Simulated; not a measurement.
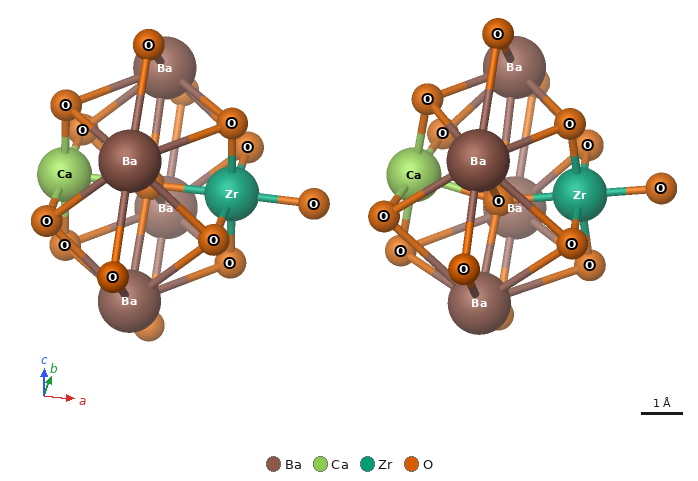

Two geometries of a defect cell of composition Ba$_{8}$CaZr$_{7}$O$_{24}$, drawn at one scale. One is the start of a relaxation, the other its converged end. Style: ball-and-stick. Shown: the atoms within 4.2 Å of the atom that moves most (axes of the cell of the calculation (origin shifted)), from a free direction.

Level of theory: DFT, PBEsol, PAW, plane waves. Settings: plane-wave cutoff 420 eV; k-point mesh 1 × 1 × 1; mesh shifted by (0.25, 0.25, 0.25); no spin polarisation; atoms relaxed in a fixed cell; force threshold 0.03 eV/Å; at most 80 steps.

### Which one is relaxed?

The right one is the relaxed one. The atom that moves furthest is an O atom (0.42 Å along [1 −3 −3]). By element the largest moves are O 0.42 Å, Ba 0.10 Å, Zr 0.03 Å, Ca 0.02 Å. The lattice vectors keep their values. Near-neighbour distances that change, for instance: Ba–O 2.936 → 3.365 Å, Ba–O 2.946 → 3.312 Å, Ba–O 2.963 → 2.602 Å, Ba–O 2.973 → 3.289 Å. Among the angles between lasting bonds that change: Ca–O–Zr 178.7° → 158.6°, Ba–O–Ba 179.2° → 163.6°, Ba–O–Zr 91.1° → 103.5°. The energy falls by 1.492 eV per cell of the calculation in 9 geometry steps. Largest force component: 3.4 eV/Å at the start, 0.023 eV/Å at the end.

Limits of the set-up: the periodic images lie only 8.4 Å apart, so the values are limited by the cell's size.

Time and hardware: a run of the PBEsol relaxation behind this (40 atoms in its input) took 42 s on 7 threads of Arm Neoverse V2. Launch command: `dft run in.yaml --threads 7 --pin off --max-ram 13300MiB --runs-dir r --events-out ev --progress --plain`. The host was shared, so the time is rough. The program was a development build.
